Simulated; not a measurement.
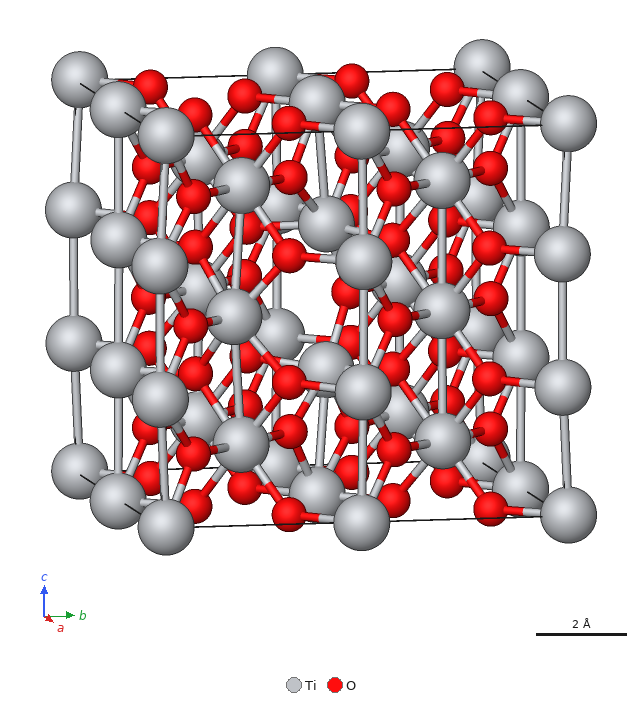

The input geometry (ball-and-stick view of the cell of the calculation, seen slightly off an axis). An atom can appear more than once, as a periodic image.

**Ti$_{24}$O$_{47}$ (charge +2): single-point calculation (part 1 of 2)**

Ti$_{24}$O$_{47}$ (defect cell, 71 atoms in the cell, total charge +2), computed with DFT, HSE06, PAW, plane waves (unnamed code).

The input
```yaml
crystal:
  lattice:
    - [9.182828, 0.000000, 0.000000]
    - [0.000000, 9.182828, 0.000000]
    - [0.000000, 0.000000, 8.816612]
  atoms:
    - { symbol: Ti, position: [0.988693, 0.012269, 0.000570] }
    - { symbol: Ti, position: [0.010007, 0.993485, 0.330544] }
    - { symbol: Ti, position: [0.008650, 0.992435, 0.670936] }
    - { symbol: Ti, position: [0.001494, 0.495658, 0.998856] }
    - { symbol: Ti, position: [0.999020, 0.499865, 0.332079] }
    - { symbol: Ti, position: [0.999705, 0.501105, 0.665109] }
    - { symbol: Ti, position: [0.503250, 0.997372, 0.998114] }
    - { symbol: Ti, position: [0.498312, 0.999115, 0.332185] }
    - { symbol: Ti, position: [0.498788, 0.000067, 0.664554] }
    - { symbol: Ti, position: [0.516088, 0.489199, 0.000853] }
    - { symbol: Ti, position: [0.480318, 0.518959, 0.314418] }
    - { symbol: Ti, position: [0.481008, 0.519541, 0.687033] }
    - { symbol: Ti, position: [0.252771, 0.248115, 0.162043] }
    - { symbol: Ti, position: [0.250292, 0.252084, 0.497087] }
    - { symbol: Ti, position: [0.252613, 0.248814, 0.830275] }
    - { symbol: Ti, position: [0.242230, 0.755775, 0.165272] }
    - { symbol: Ti, position: [0.251212, 0.747950, 0.500985] }
    - { symbol: Ti, position: [0.243312, 0.756931, 0.836840] }
    - { symbol: Ti, position: [0.747468, 0.250145, 0.170095] }
    - { symbol: Ti, position: [0.772225, 0.227212, 0.500745] }
    - { symbol: Ti, position: [0.748541, 0.251650, 0.831240] }
    - { symbol: Ti, position: [0.753548, 0.750093, 0.164577] }
    - { symbol: Ti, position: [0.748037, 0.748990, 0.496535] }
    - { symbol: Ti, position: [0.752961, 0.748808, 0.829757] }
    - { symbol: O, position: [0.150469, 0.153204, 0.000448] }
    - { symbol: O, position: [0.153856, 0.149678, 0.333780] }
    - { symbol: O, position: [0.153984, 0.149880, 0.667410] }
    - { symbol: O, position: [0.150601, 0.653646, 0.000582] }
    - { symbol: O, position: [0.155730, 0.649771, 0.333631] }
    - { symbol: O, position: [0.155956, 0.649708, 0.667972] }
    - { symbol: O, position: [0.650188, 0.156383, 0.000625] }
    - { symbol: O, position: [0.648835, 0.158313, 0.339139] }
    - { symbol: O, position: [0.649556, 0.157841, 0.662727] }
    - { symbol: O, position: [0.655146, 0.647673, 0.000792] }
    - { symbol: O, position: [0.649954, 0.647866, 0.336071] }
    - { symbol: O, position: [0.650164, 0.647669, 0.665465] }
    - { symbol: O, position: [0.351888, 0.344786, 0.000515] }
    - { symbol: O, position: [0.352061, 0.350091, 0.336255] }
    - { symbol: O, position: [0.352120, 0.349615, 0.665265] }
    - { symbol: O, position: [0.345855, 0.849053, 0.000965] }
    - { symbol: O, position: [0.349792, 0.843699, 0.333580] }
    - { symbol: O, position: [0.349608, 0.844047, 0.667894] }
    - { symbol: O, position: [0.843091, 0.349442, 0.000950] }
    - { symbol: O, position: [0.841698, 0.350080, 0.338887] }
    - { symbol: O, position: [0.841121, 0.350835, 0.662307] }
    - { symbol: O, position: [0.846781, 0.849582, 0.000267] }
    - { symbol: O, position: [0.849587, 0.845869, 0.333733] }
    - { symbol: O, position: [0.850063, 0.845822, 0.667738] }
    - { symbol: O, position: [0.097509, 0.400373, 0.168130] }
    - { symbol: O, position: [0.096867, 0.399018, 0.501054] }
    - { symbol: O, position: [0.097595, 0.400169, 0.833794] }
    - { symbol: O, position: [0.095820, 0.903651, 0.163060] }
    - { symbol: O, position: [0.100868, 0.898609, 0.500688] }
    - { symbol: O, position: [0.096016, 0.903859, 0.838252] }
    - { symbol: O, position: [0.594429, 0.405291, 0.175985] }
    - { symbol: O, position: [0.594420, 0.405166, 0.825656] }
    - { symbol: O, position: [0.599340, 0.902117, 0.167956] }
    - { symbol: O, position: [0.600449, 0.902828, 0.501231] }
    - { symbol: O, position: [0.599359, 0.901901, 0.834120] }
    - { symbol: O, position: [0.402407, 0.096754, 0.168347] }
    - { symbol: O, position: [0.400611, 0.094710, 0.500923] }
    - { symbol: O, position: [0.402476, 0.096559, 0.833897] }
    - { symbol: O, position: [0.399129, 0.600320, 0.155229] }
    - { symbol: O, position: [0.409218, 0.590642, 0.500925] }
    - { symbol: O, position: [0.399618, 0.600734, 0.846121] }
    - { symbol: O, position: [0.900343, 0.099135, 0.171674] }
    - { symbol: O, position: [0.908636, 0.090697, 0.500573] }
    - { symbol: O, position: [0.900774, 0.099525, 0.829627] }
    - { symbol: O, position: [0.903183, 0.597424, 0.168044] }
    - { symbol: O, position: [0.905130, 0.599141, 0.500874] }
    - { symbol: O, position: [0.903049, 0.597081, 0.833941] }
  symmetry: { detect: false }
kpoints:
  mp_grid: { grid: [1, 1, 1], shift: [0.25, 0.25, 0.25] }
hamiltonian:
  xc: hse06
total_charge: 2
scf:
  occupations: { method: fermi_dirac, width: 0.01 }
output:
  forces: true
  eigenvalues: true
  populations: true
  charged_corrections: { epsilon: 100 }
  eigenstates: { kpoints: [[0.25, 0.25, 0.25]], e_range: [-6.0, 6.0], localisation: true }
  write_density: true
  write_potential: true
  elf: true
  volumetric_format: npy
```

Machine: 1 × NVIDIA H100 80GB HBM3, 4 threads of AMD EPYC, 45 GiB of memory available, shared host.

Launch command:
```bash
dft run in.yaml --threads 4 --pin off --max-ram 42750MiB --runs-dir r --events-out ev --progress --plain --backend cuda --devices 0, --max-vram 37GiB
```

What the program printed
```
Pseudopotentials: kind: paw
Functional definition: HSE06
  parameter a = 0.25
  parameter omega = 0.11/bohr
  exchange = pbe_x - a*pbe_x_sr(omega) + a*exact_x_sr(omega)
  correlation = pbe_c
Crystal: 71 atoms, lattice volume = 743.455 Å³
Basis set: ecut = 420 eV, 14577 PW (Γ), exchange–correlation on 128×128×120 points (8 copies of the dense FFT grid, shifted against one another)
Bands: 355, of which v1, the nominal top of the filled ones, is band 284 counted from 1 (283 counted from 0)
Symmetry: 1 space group operations
k-points: 1
Non-local potential: Ti, projectors of the file, l = 0: 3, l = 1: 2, l = 2: 3, l = 3: 1
Non-local potential: O, projectors of the file, l = 0: 2, l = 1: 2, l = 2: 1
PAW form: soft (Blöchl's): semilocal exchange-correlation on the pseudo side does not see the compensation charge
PAW frozen core: Ti, regenerated for the run's functional, and the local potential with it (the file was generated under x = pbe(κ = 0.804, μ = 0.2195149727645171), c = pbe(β = 0.06672455060314922))
PAW frozen core: O, regenerated for the run's functional, and the local potential with it (the file was generated under x = pbe(κ = 0.804, μ = 0.2195149727645171), c = pbe(β = 0.06672455060314922))
PAW one-centre angular grid: Ti, 590 points (default); XC on 64 Gauss nodes
PAW one-centre angular grid: O, 110 points (default); XC on 96 Gauss nodes
Initial density: superposition of atomic densities (neutral atoms scaled as one to the charged cell's electrons: chi_scale 0, normalization atom), corrected by the library's trained network
Initial wavefunctions: pseudopotential atomic-orbital guess
Functional: x = pbe(κ = 0.804, μ = 0.2195149727645171), c = pbe(β = 0.06672455060314922), warm-up for x = pbe(κ = 0.804, μ = 0.2195149727645171) + 0.25 (exact − pbe) at short range (hse, ω = 0.20786987370883472 Å⁻¹), c = pbe(β = 0.06672455060314922); HSE06 as pw.x's `hse` composes it (authors' and Libxc's form: `xc: wpbeh`)
SCF iter   1: F=—  HF=-86780.220953 eV  |F-HF|=—  |Δ(HF+E_count)|=         —  Δρ=6.99e-3  dr2=3.81e-1  ethr=1.77e-3  ⟨swp⟩=6.0  Hψ=1454  notcnv=0
preconditioner: auto → none  [insulator: Δε(μ)=2.186 eV  Ē_g=9.457 eV  σ=0.010 eV  W_gap=1.00  n_scr=234 (ndim 8)  ℏωp=26.4 eV  f_vac=0.026  D(μ)=0.00/eV (n_scr^D=0)]
SCF iter   2: F=—  HF=-86780.223849 eV  |F-HF|=—  |Δ(HF+E_count)|=   2.90e-3  Δρ=7.10e-3  dr2=4.66e-1  ethr=6.70e-5  ⟨swp⟩=6.0  Hψ=1244  notcnv=0
SCF iter   3: F=—  HF=-86780.161927 eV  |F-HF|=—  |Δ(HF+E_count)|=   6.19e-2  Δρ=3.00e-3  dr2=9.20e-2  ethr=6.70e-5  ⟨swp⟩=6.0  Hψ=1105  notcnv=0
SCF iter   4: F=—  HF=-86780.152857 eV  |F-HF|=—  |Δ(HF+E_count)|=   9.07e-3  Δρ=1.26e-3  dr2=1.21e-2  ethr=1.62e-5  ⟨swp⟩=6.0  Hψ=891  notcnv=0
SCF iter   5: F=—  HF=-86780.152874 eV  |F-HF|=—  |Δ(HF+E_count)|=   1.63e-5  Δρ=4.81e-4  dr2=1.72e-3  ethr=2.13e-6  ⟨swp⟩=6.0  Hψ=999  notcnv=0
SCF iter   6: F=—  HF=-86780.153975 eV  |F-HF|=—  |Δ(HF+E_count)|=   1.10e-3  Δρ=3.28e-4  dr2=1.25e-3  ethr=3.03e-7  ⟨swp⟩=6.0  Hψ=964  notcnv=0
iter 7 solved again at ethr=1.04e-8 eV; its pass at ethr=2.21e-7 eV (dr2=5.89e-5 eV) is discarded
SCF iter   7: F=-86780.154058 eV  HF=-86780.154058 eV  |F-HF|=3.21e-8  |Δ(HF+E_count)|=   8.31e-5  Δρ=9.00e-5  dr2=5.33e-5  ethr=1.04e-8  ⟨swp⟩=4.0  Hψ=1579  notcnv=0
eigensolver tolerance schedule: the retry pair's looser diagonalisation over-reported the residual by 0.11 of it (diagonalisation noise at 0.11 of the residual, at the tolerance the schedule requests for it); recorded, not acted on — ethr = c·dr2/N_el stays at c = 1.0e-1
SCF 1 stopped early in 7 iterations: F = -86780.154058 eV  dr2 = 5.33e-5
  greatest PAW one-centre occupation: 0.999 electrons in one spin orbital (limit 2), on the Ti atom at site 2 (counted from 0), in its partial waves of l = 0
Initial density: handed on by an earlier stage of this run
Initial wavefunctions: those handed on with the density
Functional: x = pbe(κ = 0.804, μ = 0.2195149727645171) + 0.25 (exact − pbe) at short range (hse, ω = 0.20786987370883472 Å⁻¹), c = pbe(β = 0.06672455060314922); HSE06 as pw.x's `hse` composes it (authors' and Libxc's form: `xc: wpbeh`)
Exchange kernel: α = 0.2500, screened, ω = 0.2079 Å⁻¹, Wigner–Seitz truncation, v(0) = 853.4098 eV·Å³, q-mesh 1×1×1, nearest image of the exchange supercell L = 8.82 Å, pair-density grid 45×45×45, without the augmentation charges, whose exchange is taken in its separable form (sized by the pseudopotential files, 64×64×60 at the most)
Frozen-core exchange: fock
SCF iter   1: F=—  HF=-86765.972583 eV  |F-HF|=—  |Δ(HF+E_count)|=         —  Δρ=3.55e-2  dr2=1.30e1  ethr=9.39e-8  ⟨swp⟩=8.0  Hψ=2079  notcnv=0
preconditioner: auto → none  [insulator: Δε(μ)=4.636 eV  Ē_g=12.509 eV  σ=0.010 eV  W_gap=1.00  n_scr=234 (ndim 8)  ℏωp=26.4 eV  f_vac=0.030  D(μ)=0.00/eV (n_scr^D=0)]
SCF iter   2: F=—  HF=-86764.441932 eV  |F-HF|=—  |Δ(HF+E_count)|=    1.53e0  Δρ=3.63e-2  dr2=9.66e0  ethr=9.39e-8  ⟨swp⟩=6.0  Hψ=1988  notcnv=0
SCF iter   3: F=—  HF=-86762.469096 eV  |F-HF|=—  |Δ(HF+E_count)|=    1.97e0  Δρ=5.08e-3  dr2=2.76e-1  ethr=9.39e-8  ⟨swp⟩=6.0  Hψ=1918  notcnv=0
SCF iter   4: F=—  HF=-86763.052407 eV  |F-HF|=—  |Δ(HF+E_count)|=   5.83e-1  Δρ=5.00e-3  dr2=2.83e-1  ethr=9.39e-8  ⟨swp⟩=6.0  Hψ=1675  notcnv=0
SCF iter   5: F=—  HF=-86762.992395 eV  |F-HF|=—  |Δ(HF+E_count)|=   6.00e-2  Δρ=1.87e-3  dr2=6.34e-2  ethr=9.39e-8  ⟨swp⟩=6.0  Hψ=1675  notcnv=0
SCF iter   6: F=—  HF=-86762.981387 eV  |F-HF|=—  |Δ(HF+E_count)|=   1.10e-2  Δρ=7.12e-4  dr2=1.94e-3  ethr=9.39e-8  ⟨swp⟩=5.0  Hψ=1498  notcnv=0
SCF iter   7: F=—  HF=-86762.989798 eV  |F-HF|=—  |Δ(HF+E_count)|=   8.41e-3  Δρ=4.89e-4  dr2=2.42e-3  ethr=9.39e-8  ⟨swp⟩=5.0  Hψ=1356  notcnv=0
SCF iter   8: F=—  HF=-86762.989370 eV  |F-HF|=—  |Δ(HF+E_count)|=   4.28e-4  Δρ=1.85e-4  dr2=6.25e-4  ethr=9.39e-8  ⟨swp⟩=5.0  Hψ=1216  notcnv=0
SCF iter   9: F=-86762.989218 eV  HF=-86762.989238 eV  |F-HF|=1.99e-5  |Δ(HF+E_count)|=   1.32e-4  Δρ=5.37e-5  dr2=4.38e-5  ethr=9.39e-8  ⟨swp⟩=3.0  Hψ=691  notcnv=0
SCF 2 stopped early in 9 iterations: F = -86762.989218 eV  dr2 = 4.38e-5
  Residual-converged pass: ⟨swp⟩=4.0  Hψ=1064  notcnv=0  max |occ|·‖R‖ = 4.6e-6 eV (tolerance 6.7e-6 eV)  dr2=3.98e-5  dr2_onsite=2.17e-6  max |Δocc| = 0.0e0
  greatest PAW one-centre occupation: 1.000 electrons in one spin orbital (limit 2), on the Ti atom at site 2 (counted from 0), in its partial waves of l = 0
hybrid outer 1: dexx = +6.503e-1 eV, tail = 1.06e-3 eV
SCF iter   1: F=—  HF=-86762.977089 eV  |F-HF|=—  |Δ(HF+E_count)|=         —  Δρ=1.52e-4  dr2=1.40e-4  ethr=9.33e-7  ⟨swp⟩=7.0  Hψ=998  notcnv=0
preconditioner: auto → none  [insulator: Δε(μ)=3.777 eV  Ē_g=11.775 eV  σ=0.010 eV  W_gap=1.00  n_scr=234 (ndim 8)  ℏωp=26.4 eV  f_vac=0.031  D(μ)=0.00/eV (n_scr^D=0)]
SCF iter   2: F=—  HF=-86762.977060 eV  |F-HF|=—  |Δ(HF+E_count)|=   2.93e-5  Δρ=3.82e-5  dr2=1.11e-5  ethr=2.35e-8  ⟨swp⟩=4.0  Hψ=871  notcnv=0
SCF iter   3: F=—  HF=-86762.977095 eV  |F-HF|=—  |Δ(HF+E_count)|=   3.54e-5  Δρ=3.11e-5  dr2=6.69e-6  ethr=1.36e-9  ⟨swp⟩=5.0  Hψ=1327  notcnv=0
SCF iter   4: F=—  HF=-86762.977094 eV  |F-HF|=—  |Δ(HF+E_count)|=   8.04e-7  Δρ=1.71e-5  dr2=3.09e-6  ethr=1.15e-9  ⟨swp⟩=4.0  Hψ=876  notcnv=0
SCF iter   5: F=—  HF=-86762.977094 eV  |F-HF|=—  |Δ(HF+E_count)|=   6.99e-7  Δρ=4.67e-6  dr2=3.28e-7  ethr=5.17e-10  ⟨swp⟩=4.0  Hψ=679  notcnv=0
SCF iter   6: F=—  HF=-86762.977095 eV  |F-HF|=—  |Δ(HF+E_count)|=   1.86e-6  Δρ=7.20e-6  dr2=3.69e-7  ethr=2.94e-11  ⟨swp⟩=6.0  Hψ=1347  notcnv=0
SCF iter   7: F=—  HF=-86762.977095 eV  |F-HF|=—  |Δ(HF+E_count)|=   8.75e-8  Δρ=1.93e-6  dr2=5.82e-8  ethr=2.94e-11  ⟨swp⟩=4.0  Hψ=924  notcnv=0
SCF iter   8: F=-86762.977095 eV  HF=-86762.977095 eV  |F-HF|=2.52e-8  |Δ(HF+E_count)|=   1.45e-7  Δρ=2.15e-6  dr2=3.12e-8  ethr=6.11e-12  ⟨swp⟩=9.0  Hψ=1248  notcnv=0
SCF 3 converged in 8 iterations: F = -86762.977095 eV  dr2 = 3.12e-8
  Residual-converged pass: ⟨swp⟩=2.0  Hψ=639  notcnv=0  max |occ|·‖R‖ = 8.8e-7 eV (tolerance 2.6e-6 eV)  dr2=3.13e-8  dr2_onsite=2.44e-9  max |Δocc| = 0.0e0
```

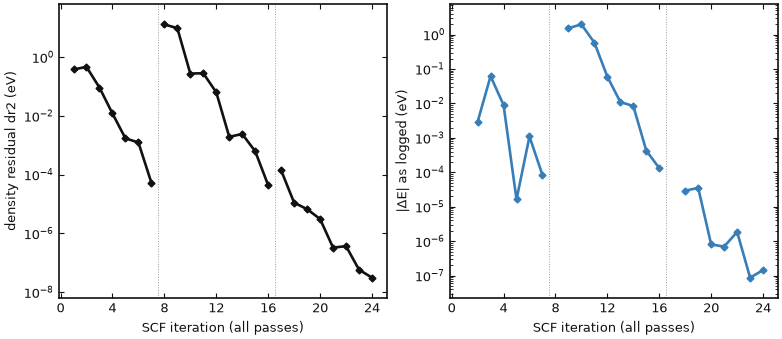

Convergence of the self-consistent field: density residual dr2 and size of the energy change against the SCF iteration. The run starts with a semilocal functional; after that each stretch between dotted lines is one SCF of the hybrid functional between two exact rebuilds of the exchange operator by the outer loop. Early passes are stopped at a loose threshold. The passes take 7, 9 and 8 iterations.

Timing: the HSE06 single point behind this (71 atoms in its input) took 26 s (wall time) on one NVIDIA H100 GPU, with 4 threads of AMD EPYC 7R13. The machine was shared, and the unnamed code was a development build.
